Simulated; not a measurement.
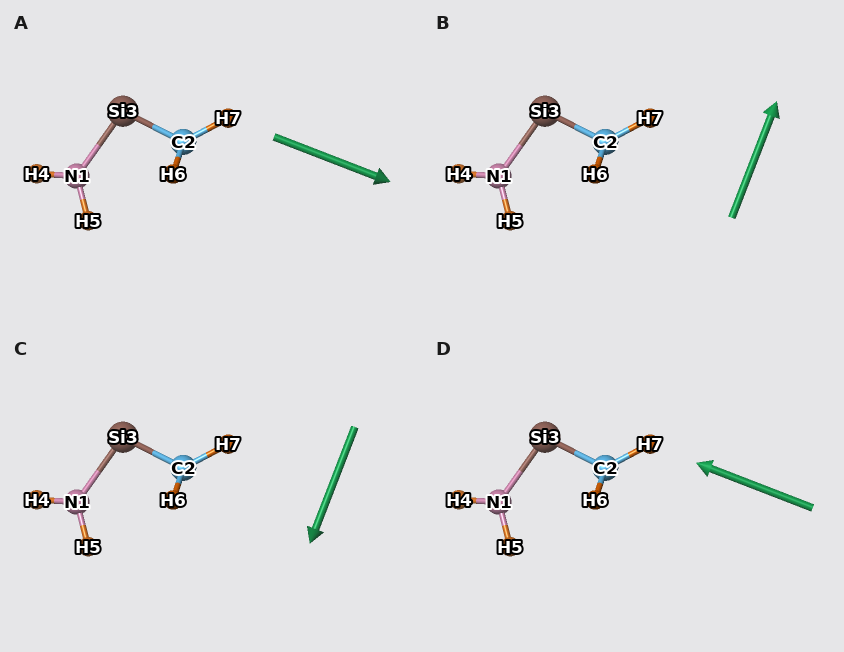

The same molecule four times, each with an arrow. Charge 0, doublet. The geometry was computed by an optimisation with PBE-D4/def2-SVP. No frequency run is at hand to confirm it as a minimum. Properties computed with UKS PBE-D4/def2-SVP.

Question: Which arrow points along the dipole moment, from the negative to the positive end?

Answer: C. The dipole moment is 2.12 D; it points from the side of H7 to the side of H5 (the outermost atoms at the two ends).

Time and hardware: the run behind this (7 atoms in its input) took 21 s (wall time) on 2 threads of Arm Neoverse V1. The host was shared with other jobs. The program was a development build.
